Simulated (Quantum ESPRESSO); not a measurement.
# Electron bands of InS

A single layer of InS with a hexagonal cell, 5.2 Å from its lowest to its highest nuclei, a = 3.924 Å in the plane. These bands were taken from a PBE calculation with spin–orbit coupling by Quantum ESPRESSO (a plane-wave cutoff of 1088 eV). Dots are the computed points. Zero is the top of the valence band.

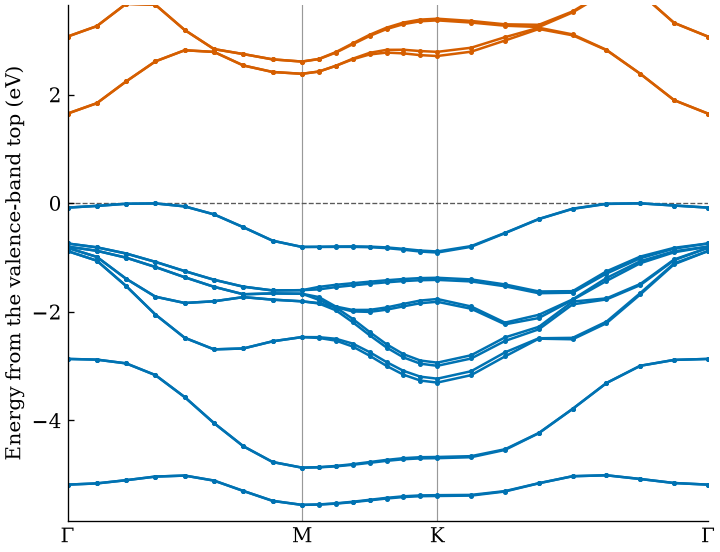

## Exercises

1. Where on the path is the highest filled state?
2. Where is the bottom of the conduction band?
3. Is the gap on this path direct, and how large is it?

## Answers

1. Between Γ and K (about 25 % of the way from Γ). Another maximum, between Γ and M (about 37 % of the way from Γ), lies only 3 meV lower.
2. At Γ.
3. Indirect, 1.65 eV; the smallest vertical gap is 1.73 eV.

PBE as a rule gives too small a gap, so the measured one is probably larger.

Wall times in the study that this comes from, which may hold more runs than are used here (Quantum ESPRESSO's pw.x, PBE, spin-orbit, InS, 4 atoms, cutoff 80 Ry), all on 4 MPI ranks of Arm Neoverse V1, shared host:

| run | k-mesh | wall time |
| --- | --- | --- |
| SCF | 9×9×1 | 4.4 min |
| bands at fixed density | – | 3 min |

Each time is that of one step. Some steps read the files of earlier runs, which need not all be listed here.

[This study's Quantum ESPRESSO runs used version 7.5.]
